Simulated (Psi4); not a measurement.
**MP2/aug-cc-pVTZ (density fitting, density fitting for correlation, sweep point 11) run of H3O+ (SMILES [OH3+])**

Aim: the vertical electron affinity of H3O+ at MP2/aug-cc-pVTZ (density fitting, density fitting for correlation, sweep point 11), from 2 runs. 

The results are computed with Psi4 1.11.

## Step 1: Starting point

The species is H3O+ (4 atoms), meant as a singlet with charge +1. SMILES: `[OH3+]`. Geometry: relaxed at PBE0-D4/def2-TZVP.

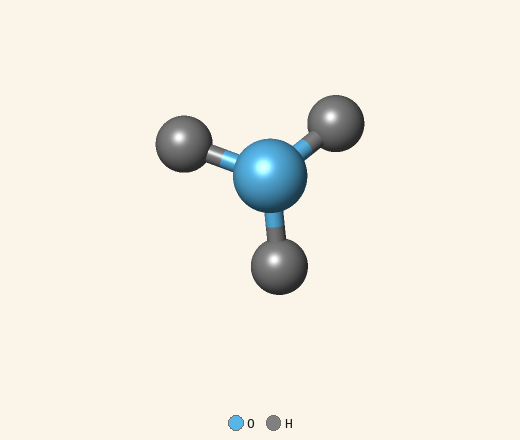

Viewed from a chosen angle; oxygen blue, hydrogen grey.

## Step 2: The energy at MP2/aug-cc-pVTZ (density fitting, density fitting for correlation, sweep point 11)

File h3o.inp:

```
memory 1600 MB

molecule m {
  1 1
  O      0.181970    -0.056700    -0.052760
  H      0.219060     0.918440     0.015140
  H     -0.408890    -0.368290    -0.767380
  H      0.007860    -0.493450     0.805020
  units angstrom
  symmetry c1
}

set basis aug-cc-pVTZ
set puream true
set scf_type df
set num_frozen_docc 1

e_tot, wfn = energy('mp2', return_wfn=True)
```

Launch:

```sh
$ psi4 -i h3o.inp -o h3o.out -n 1
```

h3o.out:

```text
[...]
  Running in c1 symmetry.
[...]
  Nuclear repulsion =   13.956307360664804
[...]
  Multiplicity = 1
[...]
  Nalpha       = 5
  Nbeta        = 5
[...]
    Number of basis functions: 115
[...]
   @DF-RHF iter   1:   -76.29637684595015    1.01424e-03   2.66592e-03 ADIIS/DIIS
[...]
   @DF-RHF iter   9:   -76.33986935220075   -3.93641e-12   4.03874e-09 DIIS
[...]
    Orbital Energies [Eh]
    ---------------------
    Doubly Occupied:
       1A    -21.000937     2A     -1.798456     3A     -1.134163
       4A     -1.134133     5A     -0.951386
[...]
  @DF-RHF Final Energy:   -76.33986935220075
   => Energetics <=
    Nuclear Repulsion Energy =             13.9563073606648036
    One-Electron Energy =                -128.5542031647589738
    Two-Electron Energy =                  38.2580264518934143
    Total Energy =                        -76.3398693522007505
[...]
 Multipole Moments:
 ------------------------------------------------------------------------------------
     Multipole            Electronic (a.u.)      Nuclear  (a.u.)        Total (a.u.)
 ------------------------------------------------------------------------------------
 L = 1.  Multiply by 2.5417464519 to convert [e a0] to [Debye]
 Dipole X            :          0.0038293           -0.5737000           -0.5698706
 Dipole Y            :         -0.0011668            0.1787591            0.1775922
 Dipole Z            :         -0.0011339            0.1663531            0.1652192
 Magnitude           :                                                    0.6193456
[...]
```

Wall time 3.3 s (1 thread of Intel Xeon at 2.70GHz, shared host); peak memory 0.23 GiB.

## Step 3: Doublet neutral H3O, same level

File calc.inp:

```
memory 1.6 GB

molecule m {
  0 2
  O      0.181970    -0.056700    -0.052760
  H      0.219060     0.918440     0.015140
  H     -0.408890    -0.368290    -0.767380
  H      0.007860    -0.493450     0.805020
  symmetry c1
}

set basis aug-cc-pVTZ
set reference uhf
set puream true
set scf_type df
set num_frozen_docc 1
set maxiter 100

energy('mp2')
```

Launch:

```sh
$ psi4 -i calc.inp -o calc.out -n 1
```

calc.out:

```text
[...]
  Running in c1 symmetry.
[...]
  Nuclear repulsion =   13.956307360664804
[...]
  Multiplicity = 2
[...]
  Nalpha       = 6
  Nbeta        = 5
[...]
    Number of basis functions: 115
[...]
   @DF-UHF iter   1:   -76.46151748263860   -1.64126e-01   3.06790e-03 ADIIS/DIIS
[...]
   @DF-UHF iter  12:   -76.51402586051532   -4.23483e-12   3.14690e-09 DIIS
[...]
   @S^2 Observed:                7.515199975E-01
[...]
    Orbital Energies [Eh]
    ---------------------
    Alpha Occupied:
       1A    -20.740545     2A     -1.555431     3A     -0.878279
       4A     -0.878250     5A     -0.703364     6A     -0.176965
    Alpha Virtual:
       7A      0.025725     8A      0.025729     9A      0.079297
      10A      0.102325    11A      0.136994    12A      0.136999
      13A      0.173816    14A      0.173825    15A      0.216914
      16A      0.216922    17A      0.225144    18A      0.332121
      19A      0.335507    20A      0.354921    21A      0.354926
      22A      0.375216    23A      0.405153    24A      0.405154
      25A      0.515462    26A      0.515475    27A      0.631880
[...]
  @DF-UHF Final Energy:   -76.51402586051532
   => Energetics <=
    Nuclear Repulsion Energy =             13.9563073606648036
    One-Electron Energy =                -131.2985911021388574
    Two-Electron Energy =                  40.8282578809587307
    Total Energy =                        -76.5140258605153178
  UHF NO Occupations:
  HONO-2 :    4  A 1.9997079
  HONO-1 :    5  A 1.9997078
[...]
 Multipole Moments:
 ------------------------------------------------------------------------------------
     Multipole            Electronic (a.u.)      Nuclear  (a.u.)        Total (a.u.)
 ------------------------------------------------------------------------------------
 L = 1.  Multiply by 2.5417464519 to convert [e a0] to [Debye]
 Dipole X            :          0.7741024           -0.5737000            0.2004024
 Dipole Y            :         -0.2411608            0.1787591           -0.0624017
 Dipole Z            :         -0.2244650            0.1663531           -0.0581118
 Magnitude           :                                                    0.2177891
[...]
```

Run time: 3.6 s. Hardware: 1 thread of Intel Xeon at 2.70GHz, shared host; peak memory 0.23 GiB.

## Step 4: What came out

At MP2/aug-cc-pVTZ (density fitting, density fitting for correlation, sweep point 11), 1 core orbital frozen:

```
                                                                       quantity         value
                                                     singlet H3O+: total energy  -76.60003 Eh
                              singlet H3O+: HOMO energy (Hartree–Fock orbitals)     -25.89 eV
                              singlet H3O+: LUMO energy (Hartree–Fock orbitals)      -4.67 eV
                            singlet H3O+: HOMO–LUMO gap (Hartree–Fock orbitals)      21.22 eV
                       singlet H3O+: correlation energy (1 core orbital frozen)    -260.2 mEh
                                              doublet neutral H3O: total energy  -76.79185 Eh
doublet neutral H3O: HOMO energy (Hartree–Fock orbitals) (highest over α and β)      -4.82 eV
 doublet neutral H3O: LUMO energy (Hartree–Fock orbitals) (lowest over α and β)       0.49 eV
                doublet neutral H3O: correlation energy (1 core orbital frozen)    -277.8 mEh
                         doublet neutral H3O: ⟨S²⟩ of the reference determinant         0.752
                            vertical electron affinity (to the doublet neutral)      5.220 eV
```

In words: At fixed nuclei the extra electron is bound by 5.22 eV (504 kJ/mol).
